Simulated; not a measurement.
# Run report: Cr, single-point calculation

- system: Cr (Im-3m, 1 atom in the cell)
- method: DFT, LDA, PAW with the program's default frozen-core files, scalar-relativistic, spin-polarised

Its volume is 0.41 times that of the source entry. It belongs to a series of runs on one base structure; here: volume scaled by 0.413, to set the pressure.

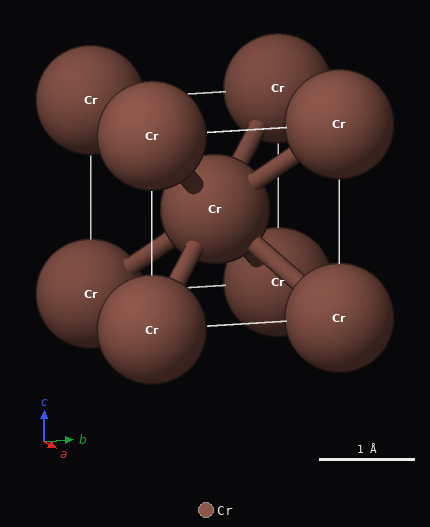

Figure 1. The structure as given in the input (ball-and-stick view of the cell 2 times as large as that of the calculation, set on its symmetry axes, seen slightly off an axis). An atom can appear more than once, as a periodic image. Near neighbours in the periodic cell (some may lie outside the picture): Cr has 8 Cr at 1.80 Å.

**The input**
```yaml
crystal:
  lattice:
    - [-1.0383246263, 1.0383246263, 1.0383246263]
    - [1.0383246263, -1.0383246263, 1.0383246263]
    - [1.0383246263, 1.0383246263, -1.0383246263]
  atoms:
    - { symbol: Cr, position: [0.0, 0.0, 0.0], spin: 2.0 }
magnetization:
  spin_polarized: true
kpoints:
  mp_grid: { grid: [26, 26, 26] }
scf:
  occupations: { method: fermi_dirac, width: 0.08 }
hamiltonian:
  xc: lda
  pseudopotentials: { kind: paw }
output:
  forces: true
  stress: true
  eigenvalues: true
```

Run on 2 threads of Arm Neoverse N1, 24 GiB of memory available, shared host.

Launch command:
```bash
dft run input.yaml --threads 2 --pin off --max-ram 7168MiB --backend cpu --events-out ev --progress --plain --runs-dir out
```

**Output**
```
Engine: dft, aarch64-unknown-linux-gnu
Pseudopotentials: kind: paw
Pseudopotential: Cr, paw, valence charge 14, recommended cutoff 420 eV (normal), Cr.paw
Functional definition: SPW92
  exchange = slater_x
  correlation = pw_c
Crystal: 1 atoms, lattice volume = 4.478 Å³
Basis set: ecut = 420 eV, 87 PW (Γ)
Bands: 12, of which v1, the nominal top of the filled ones, is band 7 counted from 1 (6 counted from 0)
Symmetry: 48 space group operations
Space group: Im-3m (ITA 229), of the structure as read, at distance tolerance 1.6e-5 Å
Magnetic group: BNS 229.140 (UNI 1642), of the structure as read, at distance tolerance 1.6e-5 Å
k-points: 511 of 17576
Non-local potential: Cr, projectors of the file, l = 0: 3, l = 1: 2, l = 2: 3, l = 3: 1
PAW form: soft (Blöchl's): semilocal exchange-correlation on the pseudo side does not see the compensation charge
PAW frozen core: Cr, regenerated for the run's functional, and the local potential with it (the file was generated under x = pbe(κ = 0.804, μ = 0.2195149727645171), c = pbe(β = 0.06672455060314922))
PAW one-centre angular grid: Cr, 590 points (default); XC on 64 Gauss nodes
Initial density: superposition of atomic densities (chi_scale 0.1, normalization cell)
Starting moments: Σ|m| = 2 μB on 1 of 1 site
Initial wavefunctions: pseudopotential atomic-orbital guess
Functional: x = slater, c = lda
iter 1 solved again at ethr=1.20e-3 eV; its pass at ethr=3.10e-3 eV (dr2=1.67e-1 eV) is discarded
SCF iter   1: F=—  HF=-3288.969418 eV  |F-HF|=—  |Δ(HF+E_count)|=         —  Δρ=2.86e-1 (↑2.86e-1 ↓2.75e-1)  dr2=1.68e-1  dr2_m=3.07e0  M=0.119 μB ∫|m|=0.119 μB  β_m=0.30  ethr=1.20e-3  ⟨swp⟩=1.0  Hψ=82853  notcnv=0
Mixer restart at iter 1: flushing history
preconditioner: auto → none  [metal: Δε(μ)=0.006 eV  Ē_g=43.953 eV  σ=0.080 eV  W_gap=0.02  n_scr=0 (ndim 8)  ℏωp=60.8 eV  f_vac=0.000  D(μ)=0.41/eV (n_scr^D=0)]
SCF iter   2: F=—  HF=-3296.474735 eV  |F-HF|=—  |Δ(HF+E_count)|=    7.51e0  Δρ=2.06e-1 (↑1.85e-1 ↓2.06e-1)  dr2=4.45e-2  dr2_m=1.51e0  M=0.113 μB ∫|m|=0.113 μB  β_m=0.64  ethr=1.20e-3  ⟨swp⟩=2.6  Hψ=21139  notcnv=0
SCF iter   3: F=—  HF=-3308.916364 eV  |F-HF|=—  |Δ(HF+E_count)|=    1.24e1  Δρ=5.72e-2 (↑5.72e-2 ↓3.47e-2)  dr2=1.53e-1  dr2_m=1.63e-2  M=0.024 μB ∫|m|=0.024 μB  β_m=0.58  ethr=3.18e-4  ⟨swp⟩=3.6  Hψ=31192  notcnv=0
SCF iter   4: F=—  HF=-3309.113419 eV  |F-HF|=—  |Δ(HF+E_count)|=   1.97e-1  Δρ=1.03e-2 (↑1.03e-2 ↓5.75e-3)  dr2=1.37e-3  dr2_m=1.83e-3  M=0.010 μB ∫|m|=0.010 μB  β_m=0.69  ethr=3.18e-4  ⟨swp⟩=2.9  Hψ=30201  notcnv=0  defer=62
SCF iter   5: F=—  HF=-3309.164595 eV  |F-HF|=—  |Δ(HF+E_count)|=   5.12e-2  Δρ=3.12e-3 (↑3.12e-3 ↓3.02e-3)  dr2=7.82e-4  dr2_m=3.59e-6  M=0.001 μB ∫|m|=0.001 μB  β_m=0.83  ethr=9.80e-6  ⟨swp⟩=2.0  Hψ=26183  notcnv=0  defer=126
SCF iter   6: F=—  HF=-3309.164218 eV  |F-HF|=—  |Δ(HF+E_count)|=   3.77e-4  Δρ=3.07e-4 (↑3.07e-4 ↓2.45e-4)  dr2=5.88e-6  dr2_m=1.42e-7  M=0.000 μB ∫|m|=0.000 μB  β_m=0.92  ethr=5.58e-6  ⟨swp⟩=2.6  Hψ=18875  notcnv=0  defer=125
SCF iter   7: F=—  HF=-3309.164231 eV  |F-HF|=—  |Δ(HF+E_count)|=   1.37e-5  Δρ=1.26e-4 (↑1.26e-4 ↓8.84e-5)  dr2=9.40e-7  dr2_m=4.19e-8  M=0.000 μB ∫|m|=0.000 μB  β_m=0.96  ethr=4.20e-8  ⟨swp⟩=2.4  Hψ=17177  notcnv=0  defer=125
SCF iter   8: F=—  HF=-3309.164232 eV  |F-HF|=—  |Δ(HF+E_count)|=   1.90e-7  Δρ=1.22e-5 (↑1.22e-5 ↓8.68e-6)  dr2=9.11e-9  dr2_m=3.62e-10  M=0.000 μB ∫|m|=0.000 μB  β_m=0.98  ethr=6.71e-9  ⟨swp⟩=2.6  Hψ=17668  notcnv=0  defer=125
SCF iter   9: F=—  HF=-3309.164232 eV  |F-HF|=—  |Δ(HF+E_count)|=   4.87e-9  Δρ=9.71e-7 (↑9.71e-7 ↓6.59e-7)  dr2=5.20e-11  dr2_m=3.40e-12  M=0.000 μB ∫|m|=0.000 μB  β_m=0.99  ethr=6.50e-11  ⟨swp⟩=2.4  Hψ=17829  notcnv=0  defer=125
SCF iter  10: F=-3309.164232 eV  HF=-3309.164232 eV  |F-HF|=4.55e-13  |Δ(HF+E_count)|=  1.82e-11  Δρ=5.38e-8 (↑5.38e-8 ↓3.71e-8)  dr2=6.74e-14  dr2_m=4.62e-14  M=0.000 μB ∫|m|=0.000 μB  ethr=1.00e-12  ⟨swp⟩=2.0  Hψ=35605  notcnv=0
SCF 1 converged in 10 iterations: F = -3309.164232 eV  dr2 = 6.74e-14
  greatest PAW one-centre occupation: 1.014 electrons in one spin orbital (limit 2), on the Cr atom at site 0 (counted from 0), in its partial waves of l = 1
```

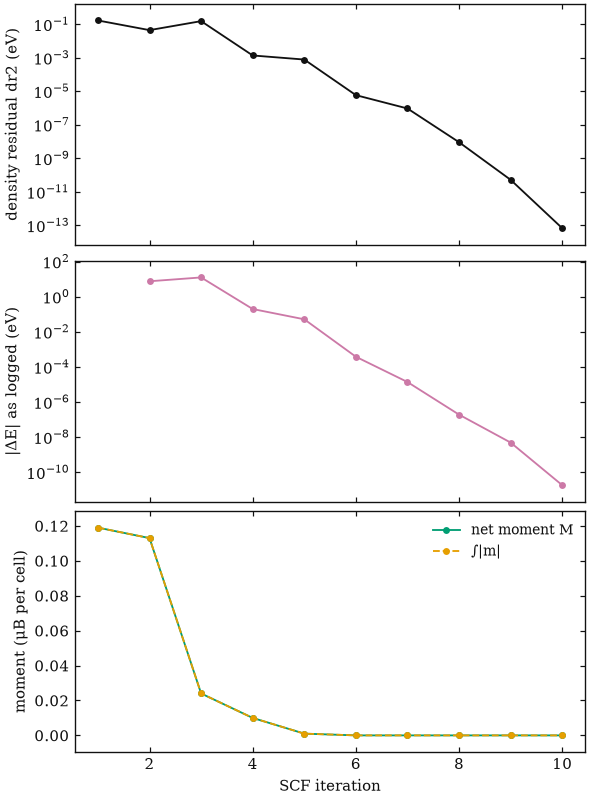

Figure 2. Convergence of the self-consistent field: density residual dr2, size of the energy change and magnetic moment against the SCF iteration. The residual comes down, with one marked jump up, by a factor of about 3, at step 3. The net moment goes from 0.1 to 0.0 μB per cell, and ∫|m| falls to zero.

```
WARN: the starting moments were not kept: the SCF closed with an absolute magnetisation of 8.7e-8 μB, where they sum to 2 μB in size (1 site). That is at most 0.1 of that sum. Measured as dr2_m measures the in/out step, that magnetisation stands 1.0e-14 eV from none, at or under the dr2_threshold of 1.0e-7 eV: it is no larger than a step whose dr2_m would equal this threshold. The system may hold no moment; this SCF shows only that its start led to no more than that. To try another start: raise the starting moments (crystal.atoms[].spin, magnetization.per_species, magnetization.initial_magnetization, or on a non-collinear deck that types none of these the spinor_matrix: blocks that start its atoms; where the total moment is fixed, keep their sum and leave initial_magnetization as it is; typed ones take the place of any that the run laid by itself, positive ones on a crystal's lanthanoids without a Hubbard term where scf.initial_density.shell_occupations: [] is typed) or, if the notice of its spin-set hold's release reads "site moments contracting" or "site moments show no strong build", lengthen the hold (scf.mixing.spin_hold: { on: { confirm: 4 } }). Each may lead to a state that holds a moment. A second SCF, from the converged charge density, with the starting moments and any scf.initial_density.shell_occupations laid on it anew, would have followed, and was not run: the deck does not ask for one (magnetization.retry_lost_moments is false, the default). To let it run, set magnetization.retry_lost_moments: true and run the deck again, where that key's refused combinations let it; where memory then withholds it, that run's warning says so.
SCF converged after 10 iterations
Magnetization: 0.0000 μB (7.0000 up, 7.0000 down)
Absolute magnetization: 0.0000 μB (∫|ρ↑−ρ↓|, with the PAW one-centre terms)
Spin contamination: 0.0000 ħ² per cell (⟨S²⟩ above its minimum at these occupations)
Per-site moments (μB) at R_I (Å): [(7.312616621961961e-8, 0.7418527905943968)]
Free energy (F): -3309.164232 eV
Harris-Foulkes:  -3309.164232 eV  (|F-HF|=4.55e-13)
Internal energy: -3309.150292 eV  (E = F + TS)
E sigma→0 (E₀):  -3309.157262 eV
Entropy (-TS):   -0.013940 eV (-13.940 meV/atom)
Fermi energy:    52.787903 eV
--- Per-component energies (eV) ---
  E_band       = 281.227831
  E_kinetic    = 393.757156
  E_local      = -313.504332  (includes V_loc(G=0)·N_el)
  E_nonlocal   = 124.990950
  E_hartree    = 278.589956
  E_xc         = -148.135050
  E_vxc        = -190.409172  (∫ρ·V_xc dr)
  E_paw        = -1172.211403  (= ΣΔE_a)
  E_vpaw       = -290.786984  (= ΣTr[D̂ρ^β])
  E_aug_tail   = 0.000295  (compensation charges beyond the density's cutoff)
  E_ewald      = -2473.002987
  E_core_change = 0.365125  (= ΣΔE_core)
  E_smearing   = -0.013940  (= −TS)
  E_closure    = 0.000000  (closes the sum)
  Σ components = -3309.164232   (vs F -3309.164232, Δ=0.00e0)
--- Forces (eV/Å), atoms counted from 1 ---
  atom   1  Cr     0.00000000     0.00000000    -0.00000000
  max |Σ_I F_I| component: 2.26e-32 eV/Å
--- Stress (GPa, compression-positive) ---
     1386.796947      -0.000000      -0.000000
        0.000000    1386.796947       0.000000
       -0.000000       0.000000    1386.796947
  P = ⅓ Tr σ = 1386.7969 GPa (13867.969 kbar)
--- Band table (eV; the first three rows and the last of 1022) ---
  k-point 0 ↑: bands = ["-24.8789", "12.2110", "12.2110", "12.2110", "47.7467", "48.0287", "48.0287", "48.0287", "54.2876", "54.2876", "81.2362", "81.2362"]
  k-point 1 ↑: bands = ["-24.8259", "12.0435", "12.1577", "12.2053", "47.8452", "47.9296", "48.0845", "48.1945", "54.1376", "54.2920", "81.3421", "81.4794"]
  k-point 2 ↑: bands = ["-24.6690", "11.5541", "12.0027", "12.1887", "47.6441", "47.7222", "48.6308", "48.6841", "53.7616", "54.3086", "81.6303", "82.1946"]
  k-point 510 ↓: bands = ["-17.4152", "5.3264", "5.3264", "5.3264", "36.5190", "36.5190", "59.8683", "59.8683", "59.8683", "78.5846", "78.5846", "78.5846"]
```

**Results in brief**

| quantity | value |
| --- | --- |
| outcome | converged |
| space group (tolerance 0.01 Å) | Im-3m (229) |
| electrons treated | 14 |
| free energy | −3309.1642 eV |
| Fermi energy | 52.788 eV |
| net moment of the cell | 0.00 μB |
| integrated absolute moment | 0.00 μB |
| pressure | 1386.80 GPa |
| largest force (length of the vector) | under 0.001 eV/Å |
| wall time | 8.4 s (CPU time 16 s) |
| peak memory | 0.34 GiB |

The program warns: some starting moments were not kept. The cell is under a pressure of 1387 GPa at this level, so it is not at its equilibrium volume.
